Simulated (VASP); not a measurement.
# Germanene and its bilayer, part 2 of 5

Aim: relax germanene, place its levels against the vacuum, then find how two sheets stack and bind.

VASP 6.6.1, plane waves and PAW; the level of theory is named at each step.

So far. Step 2 (Relaxing the monolayer): The run ended after 6 ionic steps, 0.002 eV below its first step, once forces and stress met EDIFFG = -0.015. Step 3 (A second relaxation): The start already met the threshold, so nothing moved.

## 4. Vacuum level and density of states

Level of this step: PBE with D3(BJ); plane waves and PAW (Ge) (VASP).

A static run writes the electrostatic potential without exchange and correlation (LVHAR), which is flat in the vacuum and gives the level to count from. The dipole correction cancels the field that unlike faces would set up across the vacuum.

INCAR

```
SYSTEM = Ge
PREC = Normal
ENCUT = 350
EDIFF = 1E-06
NELM = 120
ISMEAR = 0
SIGMA = 0.03
LREAL = .FALSE.
ALGO = Fast
GGA = PE
IVDW = 12
NBANDS = 10
LORBIT = 11
LWAVE = .FALSE.
LCHARG = .TRUE.
IDIPOL = 3
LDIPOL = .TRUE.
DIPOL = 0.5 0.5 0.5
LVHAR = .TRUE.
LVACPOTAV = .TRUE.
NEDOS = 1500
LELF = .TRUE.
```

POSCAR

```
Ge
1.0
    4.0367434961      0.0000000000      0.0000000000
   -2.0183717481      3.4959224162      0.0000000000
    0.0000000000      0.0000000000     22.0000000000
Ge
2
Direct
    0.3333333333      0.6666666667      0.4841343359
    0.6666666667      0.3333333333      0.5158656641
```

KPOINTS

```
Automatic mesh
0
Gamma
9 9 1
0 0 0
```

KPOINTS_OPT

```
Line mode
14
Line-mode
Reciprocal
  0.00000000   0.00000000   0.00000000 GAMMA
  0.50000000   0.00000000   0.00000000 M

  0.50000000   0.00000000   0.00000000 M
  0.33333333   0.33333333   0.00000000 K

  0.33333333   0.33333333   0.00000000 K
  0.00000000   0.00000000   0.00000000 GAMMA
```

Potentials, in the order of the species: Ge (PBE family, release 64).

Run with:

```bash
$ mpirun -np 4 vasp_std
```

Log:

```text
[banner, memory and clock lines left out]
running    4 mpi-ranks, on    1 nodes
 distrk:  each k-point on    4 cores,    1 groups
 distr:  one band on    1 cores,    4 groups

 POSCAR found type information on POSCAR Ge
 POSCAR found :  1 types and       2 ions
 LDA part: xc-table for (Slater+PW92), standard interpolation
|                                                                             |
|           W    W    AA    RRRRR   N    N  II  N    N   GGGG   !!!           |
|           W    W   A  A   R    R  NN   N  II  NN   N  G    G  !!!           |
|           W    W  A    A  R    R  N N  N  II  N N  N  G       !!!           |
|           W WW W  AAAAAA  RRRRR   N  N N  II  N  N N  G  GGG   !            |
|           WW  WW  A    A  R   R   N   NN  II  N   NN  G    G                |
|           W    W  A    A  R    R  N    N  II  N    N   GGGG   !!!           |
|                                                                             |
|     The number of bands has been changed from the values supplied in        |
|     The orbitals not found in the WAVECAR file will be initialized with     |
|     random numbers, which is usually adequate. For correlated               |
|     calculations, however, you should redo the groundstate calculation.     |
|     I found NBANDS = 10. Now, NBANDS = 12.                                  |
|                                                                             |

 POSCAR, INCAR and KPOINTS ok, starting setup
 FFT: planning ... GRIDC
 FFT: planning ... GRID_SOFT
 FFT: planning ... GRID
 WAVECAR not read
 entering main loop
       N       E                     dE             d eps       ncg     rms          rms(c)
DAV:   1     0.330962484966E+02    0.33096E+02   -0.16540E+03   288   0.290E+02
DAV:   2    -0.464362284558E+01   -0.37740E+02   -0.34874E+02   412   0.645E+01
DAV:   3    -0.810674853721E+01   -0.34631E+01   -0.34508E+01   356   0.236E+01
DAV:   4    -0.817903163113E+01   -0.72283E-01   -0.72225E-01   440   0.394E+00
DAV:   5    -0.817972974023E+01   -0.69811E-03   -0.69811E-03   368   0.271E-01    0.272E+00
RMM:   6    -0.808093836818E+01    0.98791E-01   -0.39623E-02   344   0.791E-01    0.164E+00
RMM:   7    -0.801672744482E+01    0.64211E-01   -0.11454E-01   404   0.141E+00    0.162E-01
RMM:   8    -0.801317416589E+01    0.35533E-02   -0.55794E-03   390   0.439E-01    0.505E-02
RMM:   9    -0.801299054556E+01    0.18362E-03   -0.12264E-03   402   0.191E-01    0.366E-02
RMM:  10    -0.801346863195E+01   -0.47809E-03   -0.99946E-04   390   0.128E-01    0.254E-02
RMM:  11    -0.801384870814E+01   -0.38008E-03   -0.19083E-04   402   0.658E-02    0.146E-02
RMM:  12    -0.801465065439E+01   -0.80195E-03   -0.87578E-05   421   0.361E-02    0.734E-03
RMM:  13    -0.801485411919E+01   -0.20346E-03   -0.11505E-05   421   0.151E-02    0.436E-03
RMM:  14    -0.801515424083E+01   -0.30012E-03   -0.18595E-05   409   0.138E-02    0.148E-03
RMM:  15    -0.801518763244E+01   -0.33392E-04   -0.20872E-06   369   0.486E-03    0.831E-04
RMM:  16    -0.801522881086E+01   -0.41178E-04   -0.28553E-06   384   0.427E-03    0.386E-04
RMM:  17    -0.801522988470E+01   -0.10738E-05   -0.17925E-07   334   0.130E-03    0.231E-04
RMM:  18    -0.801523372576E+01   -0.38411E-05   -0.18504E-07   335   0.132E-03    0.945E-05
RMM:  19    -0.801523403530E+01   -0.30953E-06   -0.86483E-09   301   0.748E-04
|                                                                             |
|           W    W    AA    RRRRR   N    N  II  N    N   GGGG   !!!           |
|           W    W   A  A   R    R  NN   N  II  NN   N  G    G  !!!           |
|           W    W  A    A  R    R  N N  N  II  N N  N  G       !!!           |
|           W WW W  AAAAAA  RRRRR   N  N N  II  N  N N  G  GGG   !            |
|           WW  WW  A    A  R   R   N   NN  II  N   NN  G    G                |
|           W    W  A    A  R    R  N    N  II  N    N   GGGG   !!!           |
|                                                                             |
|     Did not find any points to average over, which means that no vacuum     |
|     field-free region was found. Please increase the size of  your cell     |
|     in the dimension of the dipole correction to obtain accurate            |
|     workfunction values.                                                    |
|                                                                             |

   1 F= -.83215273E+01 E0= -.83211094E+01  d E =-.835836E-03
 Start KPOINTS_OPT (optional k-point list driver)
k-point batch [1-12\42]
       N       E                     dE             ncg
DAV:   1    -0.335650292478E+03   -0.11645E+04      288
DAV:   2    -0.708620778242E+03   -0.37297E+03      404
DAV:   3    -0.751520614750E+03   -0.42900E+02      360
DAV:   4    -0.752227353275E+03   -0.70674E+00      392
DAV:   5    -0.752237485277E+03   -0.10132E-01      328
DAV:   6    -0.752237788258E+03   -0.30298E-03      380
DAV:   7    -0.752237796409E+03   -0.81516E-05      360
DAV:   8    -0.752237796438E+03   -0.28684E-07      272
[...]
k-point batch [37-42\42]
       N       E                     dE             ncg
DAV:   1     0.741752660220E+03   -0.29934E+03      144
DAV:   2     0.578674150570E+03   -0.16308E+03      228
DAV:   3     0.558762348551E+03   -0.19912E+02      180
DAV:   4     0.558475674513E+03   -0.28667E+00      200
DAV:   5     0.558473373208E+03   -0.23013E-02      172
DAV:   6     0.558473356474E+03   -0.16734E-04      164
DAV:   7     0.558473356204E+03   -0.26971E-06      188
```

Run time: 10 s. Hardware: 4 MPI ranks of Intel Xeon Platinum 8259CL at 2.50GHz (Skylake/Cascade Lake), shared host; peak memory 0.57 GiB; 39 s of CPU time.

OUTCAR, selected parts (step 4):

```text
The static configuration has the point symmetry D_3d.

 Found     12 irreducible k-points:

   k-points           NKPTS =     12   k-points in BZ     NKDIM =     12   number of bands    NBANDS=     12

   NELECT =       8.0000    total number of electrons

 E-fermi :  -3.3152

 k-point     1 :       0.0000    0.0000    0.0000
  band No.  band energies     occupation
      1     -14.5499      2.00000
      2      -6.8400      2.00000
      3      -3.7227      2.00000
      4      -3.7227      2.00000
      5      -2.7556      0.00000
      6      -1.0307      0.00000
      7       0.5721      0.00000
      8       0.5721      0.00000
      9       0.9395      0.00000
    ...

 k-point     2 :       0.1111    0.0000    0.0000
  band No.  band energies     occupation
      1     -14.4151      2.00000
      2      -6.9630      2.00000
      3      -4.9247      2.00000
      4      -3.9911      2.00000
      5      -1.5814      0.00000
      6      -0.9737      0.00000
      7       0.4797      0.00000
      8       1.0664      0.00000
      9       1.0887      0.00000
    ...

 Edisp (eV)   -0.30629

  Total      -0.00631    -0.00631    -0.00686     0.00000     0.00000    -0.00000
  in kB      -0.03254    -0.03254    -0.03541     0.00000     0.00000    -0.00000
  external pressure =       -0.03 kB  Pullay stress =        0.00 kB

 POSITION                                       TOTAL-FORCE (eV/Angst)
 -----------------------------------------------------------------------------------
     -0.00000      2.33061     10.65096        -0.000000      0.000000      0.002212
      2.01837      1.16531     11.34904         0.000000     -0.000000     -0.002212
 -----------------------------------------------------------------------------------
    total drift:                                0.000000      0.000000      0.000000

  FREE ENERGIE OF THE ION-ELECTRON SYSTEM (eV)
  ---------------------------------------------------
  free  energy   TOTEN  =        -8.3215272729 eV

  energy  without entropy=       -8.3206914365  energy(sigma->0) =       -8.32110935

 vacuum level on the upper side and lower side of the slab         1.153         1.153

[... 10 parts as in an earlier step ...]

[... 4 further parts left out ...]
```

Numbers from this step:

| Quantity | Value |
| --- | --- |
| vacuum levels | 1.153, 1.153 eV |
| work functions of the upper and lower face | 4.468, 4.468 eV |

Electronic bands along the path, in eV, zero at the Fermi level; # counts the bands kept:

```
point      #1     #2     #3     #4    #5    #6    #7    #8
    Γ  -11.23  -3.52  -0.41  -0.41  0.56  2.28  3.89  3.89
    M   -9.20  -7.36  -1.95  -1.16  0.68  1.67  5.42  6.33
    K   -8.20  -8.20  -3.69   0.00  0.00  4.39  6.26  6.26
    Γ  -11.23  -3.52  -0.41  -0.41  0.56  2.28  3.89  3.89
```

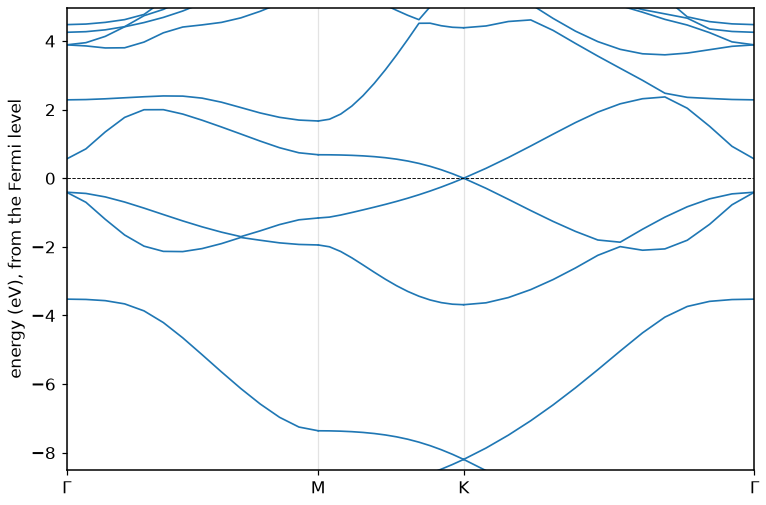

Electronic bands along the path.

Zero at the Fermi level. Planar average of the electrostatic potential against height:

```
height (Å)  planar average of the electrostatic potential (eV)
         0                                                4.47
         2                                                4.47
         4                                                4.47
         6                                                4.47
         8                                                4.44
        10                                               -1.45
        12                                               -1.45
        14                                                4.44
        16                                                4.47
        18                                                4.47
        20                                                4.47
```

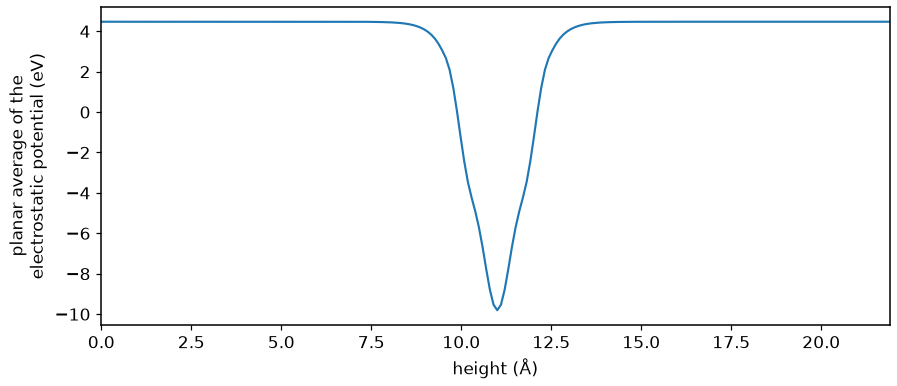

Planar average of the electrostatic potential against height.

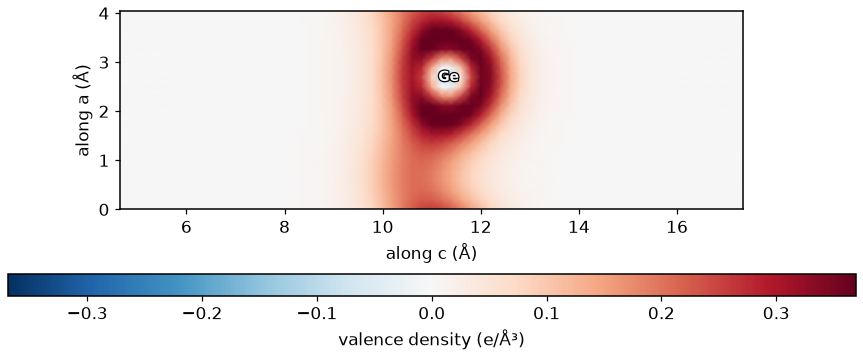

Valence density in the ca plane at fractional y = 0.333, with atoms of Ge within 0.2 Å of it. It is the smooth field of the valence electrons, not physical close to the nuclei. The far vacuum is left out of the map.

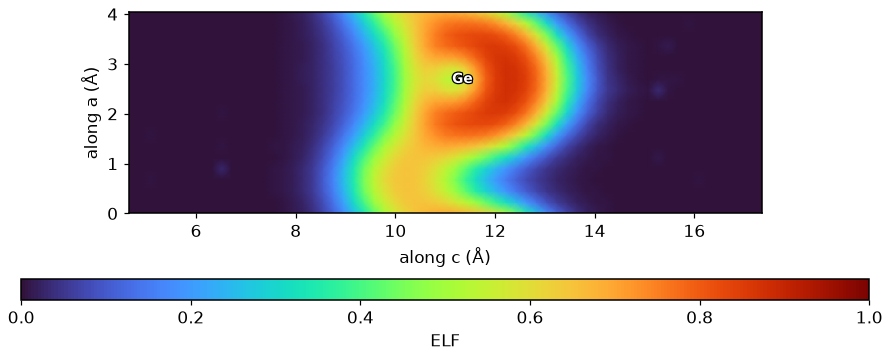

ELF in the ca plane at fractional y = 0.333, with atoms of Ge within 0.2 Å of it. It is the smooth field of the valence electrons, not physical close to the nuclei. The far vacuum is left out of the map.

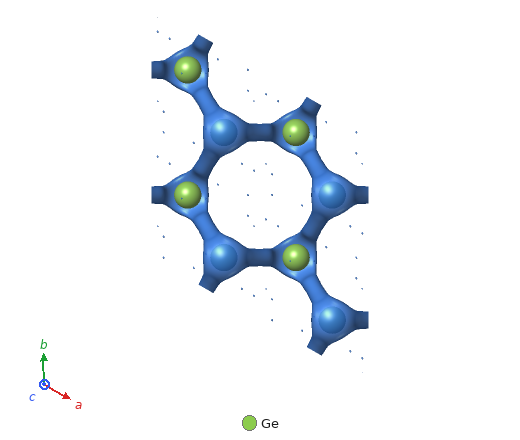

Surface of ELF = 0.85. 2×2×1 cells are drawn.

The vacuum level lies 4.47 eV above the Fermi level at the upper face; both faces agree, as the slab has next to no dipole.

The program found no field-free point at its default tolerance, but its printed level agrees with the flat part of the planar average.

## 5. The slab in a field, field -0.1

A field across the slab, with the atoms held, gives the electronic response: the dipole changes linearly with the field, and the energy has a linear term from the slab's own dipole and a quadratic one from its polarisability.

INCAR

```
SYSTEM = Ge
PREC = Normal
ENCUT = 350
EDIFF = 1E-06
NELM = 120
ISMEAR = 0
SIGMA = 0.03
LREAL = .FALSE.
ALGO = Fast
GGA = PE
IVDW = 12
NBANDS = 10
LORBIT = 11
LWAVE = .FALSE.
LCHARG = .FALSE.
KPAR = 4
IDIPOL = 3
LDIPOL = .TRUE.
DIPOL = 0.5 0.5 0.5
EFIELD = -0.1
```

POSCAR is that of step 4.

KPOINTS is that of step 4.

Run with:

```bash
$ mpirun -np 4 vasp_std
```

Log:

```text
[... set-up lines as in an earlier step ...]
 entering main loop
       N       E                     dE             d eps       ncg     rms          rms(c)
DAV:   1     0.380741318108E+02    0.38074E+02   -0.17954E+03   240   0.362E+02
DAV:   2    -0.458457575576E+01   -0.42659E+02   -0.39198E+02   366   0.689E+01
DAV:   3    -0.812629631344E+01   -0.35417E+01   -0.35344E+01   310   0.276E+01
DAV:   4    -0.818623649099E+01   -0.59940E-01   -0.59934E-01   392   0.408E+00
DAV:   5    -0.818633063316E+01   -0.94142E-04   -0.94081E-04   328   0.169E-01    0.273E+00
RMM:   6    -0.808275678504E+01    0.10357E+00   -0.48820E-02   282   0.100E+00    0.165E+00
RMM:   7    -0.801931920825E+01    0.63438E-01   -0.11433E-01   310   0.163E+00    0.204E-01
RMM:   8    -0.801783417019E+01    0.14850E-02   -0.83529E-03   330   0.586E-01    0.134E-01
RMM:   9    -0.801440894549E+01    0.34252E-02   -0.21736E-03   322   0.276E-01    0.537E-02
RMM:  10    -0.801449621346E+01   -0.87268E-04   -0.50973E-04   340   0.124E-01    0.404E-02
RMM:  11    -0.801507427086E+01   -0.57806E-03   -0.94643E-04   322   0.122E-01    0.258E-02
RMM:  12    -0.801531103204E+01   -0.23676E-03   -0.17326E-04   329   0.609E-02    0.173E-02
RMM:  13    -0.801608010342E+01   -0.76907E-03   -0.10051E-04   344   0.479E-02    0.892E-03
RMM:  14    -0.801617031787E+01   -0.90214E-04   -0.12919E-05   340   0.169E-02    0.509E-03
RMM:  15    -0.801646467662E+01   -0.29436E-03   -0.19742E-05   348   0.174E-02    0.327E-03
RMM:  16    -0.801651420031E+01   -0.49524E-04   -0.34249E-06   302   0.667E-03    0.198E-03
RMM:  17    -0.801657208708E+01   -0.57887E-04   -0.45567E-06   314   0.644E-03    0.774E-04
RMM:  18    -0.801657806932E+01   -0.59822E-05   -0.67038E-07   280   0.234E-03    0.406E-04
RMM:  19    -0.801658363336E+01   -0.55640E-05   -0.38816E-07   262   0.192E-03    0.139E-04
RMM:  20    -0.801658413664E+01   -0.50328E-06   -0.55756E-08   237   0.117E-03
   1 F= -.83228774E+01 E0= -.83224653E+01  d E =-.824056E-03
```

It took 6.4 s on 4 MPI ranks; peak memory 0.72 GiB.

From OUTCAR (step 5):

```text
   NELECT =       8.0000    total number of electrons

 dipolmoment           0.000000      0.000000     -0.026983 electrons x Angstroem

 E-fermi :  -3.3160

 k-point     1 :       0.0000    0.0000    0.0000
  band No.  band energies     occupation
      1     -14.5506      2.00000
      2      -6.8407      2.00000
      3      -3.7234      2.00000
      4      -3.7234      2.00000
      5      -2.7565      0.00000
      6      -1.0363      0.00000
      7       0.5714      0.00000
      8       0.5714      0.00000
      9       0.6844      0.00000
    ...

 Edisp (eV)   -0.30629

  Total      -0.00531    -0.00531    -0.00916     0.00000     0.00000     0.00000
  in kB      -0.02739    -0.02739    -0.04728     0.00000     0.00000     0.00000
  external pressure =       -0.03 kB  Pullay stress =        0.00 kB

 POSITION                                       TOTAL-FORCE (eV/Angst)
 -----------------------------------------------------------------------------------
     -0.00000      2.33061     10.65096        -0.000000      0.000000      0.001838
      2.01837      1.16531     11.34904         0.000000      0.000000     -0.001838
 -----------------------------------------------------------------------------------
    total drift:                               -0.000000      0.000000      0.000103

  FREE ENERGIE OF THE ION-ELECTRON SYSTEM (eV)
  ---------------------------------------------------
  free  energy   TOTEN  =        -8.3228773743 eV

  energy  without entropy=       -8.3220533187  energy(sigma->0) =       -8.32246535

 vacuum level on the upper side and lower side of the slab         1.992         0.260

[... 8 parts as in an earlier step ...]

[... 9 further parts left out ...]
```

Numbers from this step:

```yaml
electronic_cycles: 20
free_energy_toten: -8.323 eV
energy_at_zero_smearing: -8.322 eV
fermi_energy: -3.316 eV
dipole_moment: 0, 0, -0.02698 e·Å
```

VASP counts the dipole in electrons times Å, so a positive number points the physical dipole along −c. A positive EFIELD is likewise a physical field along −c.

Energy at zero smearing: -8.32247 eV.

## 6. The slab in a field, field 0.1

INCAR: that of step 5 with these lines changed.

```diff
@@ -19,2 +19,2 @@
 DIPOL = 0.5 0.5 0.5
-EFIELD = -0.1
+EFIELD = 0.1
```

POSCAR is that of step 5.

KPOINTS is that of step 5.

Run with:

```bash
$ mpirun -np 4 vasp_std
```

Log:

```text
[... set-up lines as in an earlier step ...]
 entering main loop
       N       E                     dE             d eps       ncg     rms          rms(c)
DAV:   1     0.382155010405E+02    0.38216E+02   -0.17938E+03   240   0.362E+02
DAV:   2    -0.413488512493E+01   -0.42350E+02   -0.38918E+02   354   0.679E+01
DAV:   3    -0.811791050194E+01   -0.39830E+01   -0.39757E+01   300   0.291E+01
DAV:   4    -0.818619825897E+01   -0.68288E-01   -0.68273E-01   412   0.452E+00
[...]
RMM:  18    -0.801657777663E+01   -0.55157E-05   -0.59730E-07   279   0.229E-03    0.442E-04
RMM:  19    -0.801658361708E+01   -0.58404E-05   -0.37376E-07   265   0.194E-03    0.132E-04
RMM:  20    -0.801658409395E+01   -0.47687E-06   -0.51904E-08   241   0.117E-03
   1 F= -.83228773E+01 E0= -.83224653E+01  d E =-.824056E-03
```

It took 6.4 s on 4 MPI ranks; peak memory 0.73 GiB; 24 s of CPU time.

Parts of OUTCAR (step 6):

```text
 Edisp (eV)   -0.30629

  Total      -0.00530    -0.00530    -0.00915     0.00000     0.00000    -0.00000
  in kB      -0.02737    -0.02737    -0.04721     0.00000     0.00000    -0.00000
  external pressure =       -0.03 kB  Pullay stress =        0.00 kB

 POSITION                                       TOTAL-FORCE (eV/Angst)
 -----------------------------------------------------------------------------------
     -0.00000      2.33061     10.65096         0.000000     -0.000000      0.001832
      2.01837      1.16531     11.34904        -0.000000      0.000000     -0.001832
 -----------------------------------------------------------------------------------
    total drift:                                0.000000     -0.000000     -0.000102

  FREE ENERGIE OF THE ION-ELECTRON SYSTEM (eV)
  ---------------------------------------------------
  free  energy   TOTEN  =        -8.3228773316 eV

  energy  without entropy=       -8.3220532760  energy(sigma->0) =       -8.32246530

[... 2 parts as in an earlier step ...]

[... 1 further part left out ...]
[key lines of the parts left out:]
E-fermi :  -3.3160
```

Numbers from this step:

```yaml
dipole_moment: 0, 0, 0.02698 e·Å
```

Energy at zero smearing: -8.32247 eV.

(Continued in part 3 of 5.)

[Lines on the potential files, build, host, timing and source positions are cut from VASP's logs without a mark.]

[Logs are printed without paths, hosts, clocks, repeated set-up lines and the standing remarks that a program may print on its own settings, such as how far it seeks lower states.]

[Hosts, paths, dates, database ids (printed as entryN), source tags and the programs' standing remarks are cut or masked in the printed files.]

[Runs that stopped without an error message from VASP are left out.]

[In band tables of VASP the shares of atoms and orbitals are scaled to a sum of 1 inside the atoms' spheres.]
